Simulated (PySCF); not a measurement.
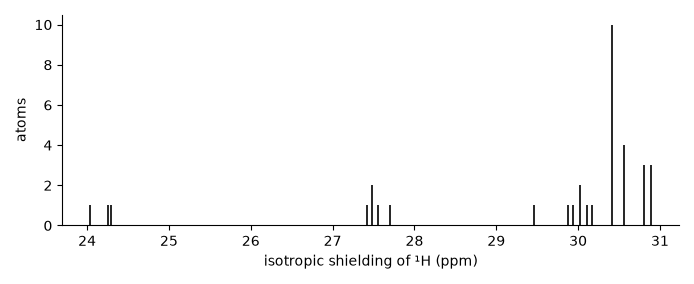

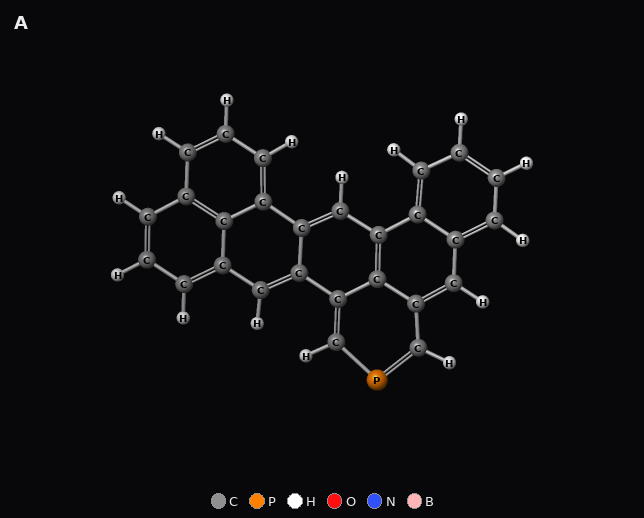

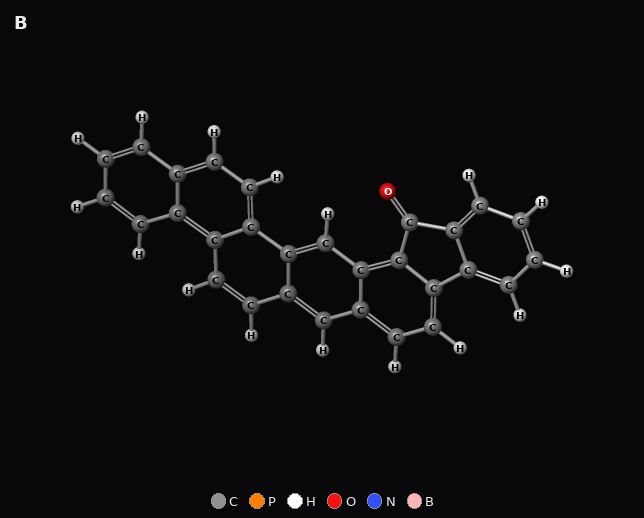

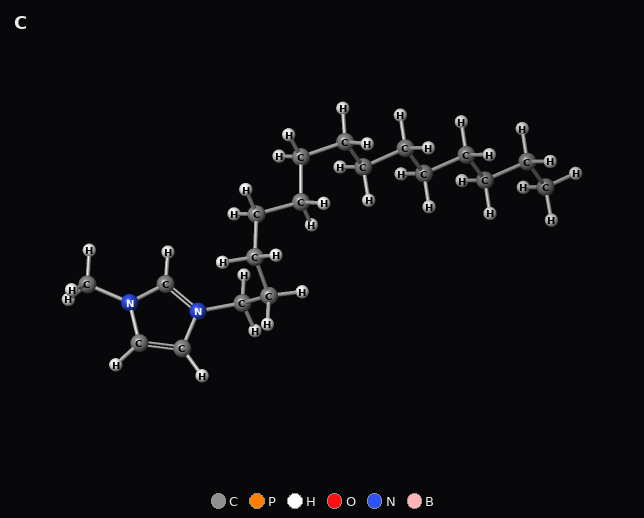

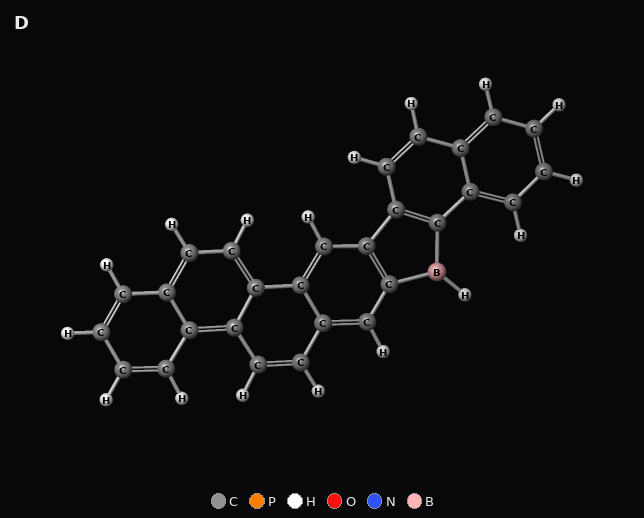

The sticks are computed shieldings of one of the molecules, for one fixed geometry (GFN2-xTB) with near-equal lines merged to their mean. Low shielding means a high chemical shift. Method: GIAO mPW1PW91/pcSseg-1 NMR shielding, non-relativistic, gas phase (PySCF 2.14.0).

> Match the spectrum to a structure.

C, `CCCCCCCCCCCCCC[n+]1ccn(C)c1`. Its 35 H atoms give lines at 24.04, 24.25, 24.29, 27.42, 27.48 (2 atoms), 27.55, 27.70, 29.46, 29.88, 29.94, 30.03 (2 atoms), 30.11, 30.17, 30.41 (10 atoms), 30.56 (4 atoms), 30.81 (3 atoms), 30.89 (3 atoms) ppm.

The geometry is semi-empirical. Around B, P such bond lengths and angles can be off by a tenth of an ångström or more and by several degrees, and values that hang on the shape move with them.

Time and hardware: 4 timed runs behind this (mPW1PW91/pcSseg-1 NMR shielding; inputs of 43 to 55 atoms) took 2.5 to 4.8 min of wall time each, on 2 threads of various AMD EPYC, Arm Neoverse and Intel Xeon processors. The hosts were shared, so the times are rough.
